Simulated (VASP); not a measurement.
**Sr2C in VASP: how settings move the PBE relaxation**

Aim: see what changed inputs do to the PBE relaxation of antifluorite Sr2C. This is a trial cell built on a prototype, not taken from a measured structure, and it needn't be the compound's ground state.

Code: VASP 6.6.1. PAW datasets, plane waves. The structure was generated, not taken from experiment, and needn't be the ground state; spin polarisation is off.

## (1) The system as given

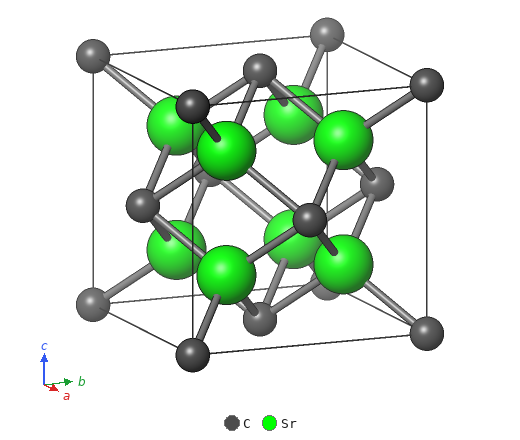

View slightly off an axis; carbon dark grey, strontium green. The conventional cell is drawn.

Structure file:

```cif
data_structure
_symmetry_space_group_name_H-M 'P 1'
_symmetry_Int_Tables_number 1
_cell_length_a 4.3579
_cell_length_b 4.3579
_cell_length_c 4.3579
_cell_angle_alpha 60.000
_cell_angle_beta 60.000
_cell_angle_gamma 60.000
_cell_volume 58.52
loop_
_atom_site_label
_atom_site_type_symbol
_atom_site_fract_x
_atom_site_fract_y
_atom_site_fract_z
_atom_site_occupancy
C1 C 0.00000 0.00000 0.00000 1
Sr1 Sr 0.25000 0.25000 0.25000 1
Sr2 Sr 0.75000 0.75000 0.75000 1
```

The PBE run on sound settings gave: energy (σ→0) -10.6248 eV, final volume 25.683 Å³/atom.

## (2) Altered input 1

INCAR

```
ENCUT = 600.000000
SIGMA = 0.020000
EDIFF = 1.00e-07
EDIFFG = -5.00e-03
IBRION = 2
ISIF = 3
ISMEAR = -1
NBANDS = 19
NELM = 120
NSW = 40
LASPH = .TRUE.
LCHARG = .FALSE.
LWAVE = .FALSE.
LREAL = .FALSE.
METAGGA = MS2
PREC = Normal
```

KPOINTS

```
KPOINTS created by Atomic Simulation Environment
0
Gamma
6 6 6
0 0 0
```

POSCAR

```
C  Sr
 1.0000000000000000
     0.0000000000000000    3.0814800447000001    3.0814800447000001
     3.0814800447000001    0.0000000000000000    3.0814800447000001
     3.0814800447000001    3.0814800447000001    0.0000000000000000
 C   Sr
   1   2
Cartesian
  0.0000000000000000  0.0000000000000000  0.0000000000000000
  1.5407400223500001  1.5407400223500001  1.5407400223500001
  4.6222200670499998  4.6222200670499998  4.6222200670499998
```

The run uses the recommended PBE PAW datasets (24 valence electrons a neutral cell).

On the command line:

```
$ mpirun -np 1 vasp_std
```

Standard output, without the iteration lines:

```text
POSCAR found type information on POSCAR C Sr
 POSCAR found :  2 types and       3 ions
 -----------------------------------------------------------------------------
|                                                                             |
|                                                                             |
|     You enforced a specific xc type in the INCAR file but a different       |
|     I HOPE YOU KNOW WHAT YOU ARE DOING!                                     |
|                                                                             |
 -----------------------------------------------------------------------------

 LDA part: xc-table for (None), standard interpolation
 POSCAR, INCAR and KPOINTS ok, starting setup
 FFT: planning ... GRIDC
 FFT: planning ... GRID_SOFT
 FFT: planning ... GRID
 WAVECAR not read
 entering main loop
 curvature:   0.00 expect dE= 0.000E+00 dE for cont linesearch  0.000E+00
 search vector abs. value=  0.180E+01
 bond charge predicted
 trial-energy change:   -0.730670  1 .order   -0.859258   -1.798716    0.080201
 bond charge predicted
 curvature:  -0.30 expect dE=-0.138E-04 dE for cont linesearch -0.138E-04
 ZBRENT: interpolating
 opt :   0.9495  next Energy=   -13.493792 (dE=-0.733E+00)
 bond charge predicted
 curvature:  -0.70 expect dE=-0.907E-04 dE for cont linesearch -0.907E-04
 ZBRENT: accuracy reached
 search vector abs. value=  0.130E-03
 bond charge predicted
 reached required accuracy - stopping structural energy minimisation
```

OSZICAR:

```text
N       E                     dE             d eps       ncg     rms          rms(c)
DAV:   1     0.857594529989E+02    0.85759E+02   -0.12997E+04   608   0.128E+03
DAV:   2    -0.336083582922E+02   -0.11937E+03   -0.11603E+03   745   0.253E+02
DAV:   3    -0.519505949289E+02   -0.18342E+02   -0.17914E+02  1165   0.577E+01
DAV:   4    -0.527323528748E+02   -0.78176E+00   -0.77840E+00   815   0.135E+01
DAV:   5    -0.527542534932E+02   -0.21901E-01   -0.21260E-01   808   0.141E+00    0.482E+01
DAV:   6    -0.140328606391E+02    0.38721E+02   -0.30951E+02   807   0.632E+01    0.271E+01
DAV:   7    -0.182264232959E+02   -0.41936E+01   -0.24273E+01   753   0.250E+01    0.304E+01
DAV:   8    -0.182295276244E+02   -0.31043E-02   -0.14084E+00   746   0.102E+01    0.169E+01
DAV:   9    -0.129997647887E+02    0.52298E+01   -0.61802E+00   790   0.161E+01    0.552E+00
DAV:  10    -0.128225118288E+02    0.17725E+00   -0.23530E-01   948   0.320E+00    0.447E+00
DAV:  11    -0.127757633606E+02    0.46748E-01   -0.63305E-01   980   0.447E+00    0.571E+00
DAV:  12    -0.127607286929E+02    0.15035E-01   -0.12065E-01  1015   0.251E+00    0.250E+00
DAV:  13    -0.127618998751E+02   -0.11712E-02   -0.17920E-02   647   0.121E+00    0.278E+00
DAV:  14    -0.127611850716E+02    0.71480E-03   -0.19827E-03   911   0.307E-01    0.158E+00
DAV:  15    -0.127609469592E+02    0.23811E-03   -0.35631E-04   704   0.108E-01    0.123E+00
DAV:  16    -0.127608573753E+02    0.89584E-04   -0.61787E-04   714   0.185E-01    0.156E-01
DAV:  17    -0.127608548177E+02    0.25576E-05   -0.57764E-05   813   0.612E-02    0.171E-02
DAV:  18    -0.127608553679E+02   -0.55019E-06   -0.51784E-06   782   0.178E-02    0.209E-02
DAV:  19    -0.127608563564E+02   -0.98848E-06   -0.79657E-07   705   0.840E-03    0.361E-03
DAV:  20    -0.127608564182E+02   -0.61788E-07   -0.72803E-08   471   0.192E-03
   1 F= -.12760856E+02 E0= -.12760133E+02  d E =-.127609E+02
       N       E                     dE             d eps       ncg     rms          rms(c)
DAV:   1    -0.376237556021E+02   -0.24863E+02   -0.39457E+02   968   0.906E+01    0.834E+01
DAV:   2    -0.506699985326E+01    0.32557E+02   -0.56837E+02   845   0.920E+01    0.258E+01
DAV:   3    -0.119355409086E+02   -0.68685E+01   -0.54679E+01   791   0.286E+01    0.239E+01
DAV:   4    -0.156326827187E+02   -0.36971E+01   -0.61633E+00   917   0.117E+01    0.163E+01
DAV:   5    -0.150678568843E+02    0.56483E+00   -0.35620E+00   641   0.175E+01    0.286E+01
DAV:   6    -0.138190511551E+02    0.12488E+01   -0.11567E+00   817   0.755E+00    0.355E+01
DAV:   7    -0.139182501890E+02   -0.99199E-01   -0.65746E-02   758   0.184E+00    0.466E+01
DAV:   8    -0.125478888675E+02    0.13704E+01   -0.19093E+00   611   0.117E+01    0.440E+01
DAV:   9    -0.128553284271E+02   -0.30744E+00   -0.17261E-01   725   0.311E+00    0.308E+01
DAV:  10    -0.134155015667E+02   -0.56017E+00   -0.10766E+00   753   0.516E+00    0.182E+01
DAV:  11    -0.134312618769E+02   -0.15760E-01   -0.25096E-02   704   0.142E+00    0.168E+01
DAV:  12    -0.134755151289E+02   -0.44253E-01   -0.22818E-02   956   0.725E-01    0.105E+01
DAV:  13    -0.134858533654E+02   -0.10338E-01   -0.18459E-02   845   0.756E-01    0.382E+00
DAV:  14    -0.134909358778E+02   -0.50825E-02   -0.56836E-03   799   0.604E-01    0.386E-01
DAV:  15    -0.134913675461E+02   -0.43167E-03   -0.21583E-04   809   0.132E-01    0.427E-01
DAV:  16    -0.134915353233E+02   -0.16778E-03   -0.56540E-04   672   0.229E-01    0.926E-02
DAV:  17    -0.134915270948E+02    0.82285E-05   -0.88080E-05   815   0.615E-02    0.240E-02
DAV:  18    -0.134915281385E+02   -0.10438E-05   -0.95943E-06  1015   0.224E-02    0.998E-02
DAV:  19    -0.134915278877E+02    0.25084E-06   -0.21634E-06   777   0.115E-02    0.252E-02
DAV:  20    -0.134915270916E+02    0.79615E-06   -0.24058E-07   659   0.277E-03    0.729E-03
DAV:  21    -0.134915267116E+02    0.37998E-06   -0.34920E-07   534   0.448E-03    0.714E-03
DAV:  22    -0.134915266743E+02    0.37263E-07   -0.71086E-08   388   0.271E-03
   2 F= -.13491527E+02 E0= -.13490365E+02  d E =-.730670E+00
       N       E                     dE             d eps       ncg     rms          rms(c)
DAV:   1    -0.135182512628E+02   -0.26725E-01   -0.10228E+00   627   0.709E+00    0.137E+00
DAV:   2    -0.135016355951E+02    0.16616E-01   -0.96027E-02   844   0.202E+00    0.652E-01
DAV:   3    -0.134939348480E+02    0.77007E-02   -0.30567E-02   741   0.102E+00    0.623E-01
DAV:   4    -0.134927595254E+02    0.11753E-02   -0.11885E-02   881   0.563E-01    0.412E-01
DAV:   5    -0.134936181102E+02   -0.85858E-03   -0.97653E-04   692   0.190E-01    0.188E-01
DAV:   6    -0.134936937731E+02   -0.75663E-04   -0.72295E-04  1134   0.115E-01    0.509E-02
DAV:   7    -0.134937429537E+02   -0.49181E-04   -0.54016E-05   860   0.584E-02    0.359E-02
DAV:   8    -0.134937608654E+02   -0.17912E-04   -0.26806E-05   998   0.310E-02    0.799E-03
DAV:   9    -0.134937613698E+02   -0.50430E-06   -0.36058E-07   739   0.506E-03    0.843E-03
DAV:  10    -0.134937604767E+02    0.89307E-06   -0.72228E-07   802   0.451E-03    0.122E-02
DAV:  11    -0.134937604610E+02    0.15669E-07   -0.12338E-06   683   0.471E-03    0.220E-02
DAV:  12    -0.134937606277E+02   -0.16672E-06   -0.13470E-06   891   0.553E-03    0.326E-02
DAV:  13    -0.134937590980E+02    0.15297E-05   -0.83122E-07   589   0.433E-03    0.223E-02
DAV:  14    -0.134937593182E+02   -0.22016E-06   -0.38697E-07   634   0.312E-03    0.159E-02
DAV:  15    -0.134937596223E+02   -0.30413E-06   -0.70833E-08   351   0.182E-03    0.139E-02
DAV:  16    -0.134937595459E+02    0.76377E-07   -0.31796E-07   540   0.232E-03
   3 F= -.13493760E+02 E0= -.13492389E+02  d E =-.732903E+00
       N       E                     dE             d eps       ncg     rms          rms(c)
DAV:   1    -0.134951759830E+02   -0.14164E-02   -0.74206E-02   678   0.190E+00    0.371E-01
DAV:   2    -0.134942611460E+02    0.91484E-03   -0.67267E-03   825   0.537E-01    0.176E-01
DAV:   3    -0.134936747748E+02    0.58637E-03   -0.23175E-03   753   0.303E-01    0.193E-01
DAV:   4    -0.134936776265E+02   -0.28516E-05   -0.45808E-04   860   0.106E-01    0.115E-01
DAV:   5    -0.134937094113E+02   -0.31785E-04   -0.33537E-05   765   0.352E-02    0.402E-02
DAV:   6    -0.134937006226E+02    0.87888E-05   -0.72338E-05  1095   0.395E-02    0.185E-02
DAV:   7    -0.134937013507E+02   -0.72815E-06   -0.56524E-06   773   0.140E-02    0.992E-03
DAV:   8    -0.134936983362E+02    0.30145E-05   -0.23618E-06   965   0.869E-03    0.228E-03
DAV:   9    -0.134936987014E+02   -0.36514E-06   -0.52625E-08   401   0.202E-03    0.101E-03
DAV:  10    -0.134936985918E+02    0.10962E-06   -0.13417E-08   340   0.879E-04    0.403E-04
DAV:  11    -0.134936986082E+02   -0.16478E-07   -0.31290E-09   337   0.395E-04
   4 F= -.13493699E+02 E0= -.13492360E+02  d E =-.732842E+00
       N       E                     dE             d eps       ncg     rms          rms(c)
DAV:   1    -0.134941619463E+02   -0.46335E-03   -0.18211E-02   678   0.942E-01    0.182E-01
DAV:   2    -0.134939023569E+02    0.25959E-03   -0.16445E-03   825   0.266E-01    0.865E-02
DAV:   3    -0.134937507784E+02    0.15158E-03   -0.56730E-04   737   0.147E-01    0.924E-02
DAV:   4    -0.134937503188E+02    0.45956E-06   -0.13364E-04   862   0.582E-02    0.571E-02
DAV:   5    -0.134937707815E+02   -0.20463E-04   -0.10538E-05   708   0.203E-02    0.202E-02
DAV:   6    -0.134937745059E+02   -0.37244E-05   -0.16896E-05  1106   0.188E-02    0.826E-03
DAV:   7    -0.134937759868E+02   -0.14809E-05   -0.11447E-06   759   0.745E-03    0.439E-03
DAV:   8    -0.134937776976E+02   -0.17109E-05   -0.51394E-07   845   0.392E-03    0.663E-04
DAV:   9    -0.134937775040E+02    0.19365E-06   -0.14558E-08   331   0.101E-03    0.610E-04
DAV:  10    -0.134937776510E+02   -0.14695E-06   -0.35173E-09   325   0.520E-04    0.110E-04
DAV:  11    -0.134937776525E+02   -0.15129E-08   -0.70544E-10   322   0.203E-04
   5 F= -.13493778E+02 E0= -.13492418E+02  d E =-.790442E-04
```

From OUTCAR:

```text
k-points           NKPTS =     16   k-points in BZ     NKDIM =     16   number of bands    NBANDS=     19

   NELECT =      24.0000    total number of electrons

   dimension x,y,z NGX =    28 NGY =   28 NGZ =   28
   dimension x,y,z NGXF=    56 NGYF=   56 NGZF=   56

  energy-cutoff  :      600.00
  volume of cell :       76.27
      direct lattice vectors                 reciprocal lattice vectors
    -0.000000000  3.365994699  3.365994699    -0.148544500  0.148544500  0.148544500
     3.365994699 -0.000000000  3.365994699     0.148544500 -0.148544500  0.148544500
     3.365994699  3.365994699 -0.000000000     0.148544500  0.148544500 -0.148544500

 k-points in reciprocal lattice and weights: KPOINTS created by Atomic Simulation Env
   0.00000000  0.00000000  0.00000000       0.005
   0.16666667  0.00000000  0.00000000       0.037
   0.33333333  0.00000000  0.00000000       0.037
   0.50000000  0.00000000  0.00000000       0.019
   0.16666667  0.16666667  0.00000000       0.028
   0.33333333  0.16666667  0.00000000       0.111
   0.50000000  0.16666667  0.00000000       0.111
  -0.33333333  0.16666667  0.00000000       0.111
[... 8 more k-points ...]

 E-fermi :   2.9229

 k-point     1 :       0.0000    0.0000    0.0000
  band No.  band energies     occupation
      1     -33.5691      2.00000
      2     -33.3111      2.00000
      3     -15.2871      2.00000
      4     -15.2871      2.00000
      5     -15.2871      2.00000
      6     -14.6640      2.00000
      7     -14.6640      2.00000
      8     -14.6640      2.00000
      9      -6.0217      2.00000
     10       1.5470      2.00000
     11       1.5470      2.00000
     12       1.5470      2.00000
     13       2.9177      1.12994
     14       4.4448      0.00000
     15       4.4448      0.00000
     16       8.3482      0.00000
     17       8.3482      0.00000
     18       8.3482      0.00000
     19      10.9403      0.00000

 k-point     2 :       0.1667    0.0000    0.0000
  band No.  band energies     occupation
      1     -33.5513      2.00000
      2     -33.3278      2.00000
      3     -15.2661      2.00000
      4     -15.2521      2.00000
      5     -15.2521      2.00000
      6     -14.7390      2.00000
      7     -14.7132      2.00000
      8     -14.7132      2.00000
      9      -5.8973      2.00000
     10       1.1487      2.00000
     11       1.7206      2.00000
     12       1.7206      2.00000
     13       4.0081      0.00000
     14       4.6713      0.00000
     15       4.6713      0.00000
     16       7.3737      0.00000
     17       8.2450      0.00000
     18       8.2451      0.00000
     19      10.6092      0.00000

[... the tables of k-points 3 to 16 left out ...]

  Total       -0.0135483     -0.0135483     -0.0135483      0.0000000      0.0000000      0.0000000
  in kB       -0.2845933     -0.2845933     -0.2845933      0.0000000      0.0000000      0.0000000
  external PRESSURE =      -0.2845933 kB  Pullay stress =       0.0000000 kB

 POSITION                                       TOTAL-FORCE (eV/Angst)
 -----------------------------------------------------------------------------------
      3.36599     -0.00000      3.36599        -0.000000     -0.000000     -0.000000
      1.68300      1.68300      1.68300         0.000000      0.000000      0.000000
      5.04899      5.04899      5.04899        -0.000000      0.000000     -0.000000
 -----------------------------------------------------------------------------------
    total drift:                                0.000000      0.000000      0.000000

  FREE ENERGIE OF THE ION-ELECTRON SYSTEM (eV)
  ---------------------------------------------------
  free  energy   TOTEN  =       -13.4937776525 eV

  energy  without entropy=      -13.4910583039  energy(sigma->0) =      -13.49241798
```

CONTCAR

```
C  Sr
   1.00000000000000
    -0.0000000000000000    3.3659946991167558    3.3659946991167558
     3.3659946991167558   -0.0000000000000000    3.3659946991167558
     3.3659946991167558    3.3659946991167558   -0.0000000000000000
  C               Sr
     1     2
Direct
     0.0000000000000000    1.0000000000000000    0.0000000000000000
     0.2500000000000000    0.2500000000000000    0.2500000000000000
     0.7500000000000000    0.7500000000000000    0.7500000000000000

  0.00000000E+00  0.00000000E+00  0.00000000E+00
  0.00000000E+00  0.00000000E+00  0.00000000E+00
  0.00000000E+00  0.00000000E+00  0.00000000E+00
```

It took 4.4 min on 1 MPI rank of Intel Xeon Platinum 8488C, shared host; peak memory 0.18 GiB.

The path of the relaxation:

```tsv
step	energy change (meV/atom)	largest force (eV/Å)	pressure (GPa)	volume (Å³/atom)
1	0.0	0.0000	16.72	19.507
2	-243.6	0.0000	-0.56	25.836
3	-244.3	0.0000	0.07	25.360
4	-244.3	0.0000	-0.11	25.488
5	-244.3	0.0000	-0.03	25.424
```

Changed: METAGGA = MS2, PREC = Normal. VASP runs to the end. Its total energy is on another scale than the reference's; the final volume goes from 25.68 to 25.42 Å³/atom. The functional is now MS2, on datasets made with PBE.

(Part 1 of 2 ends here.)
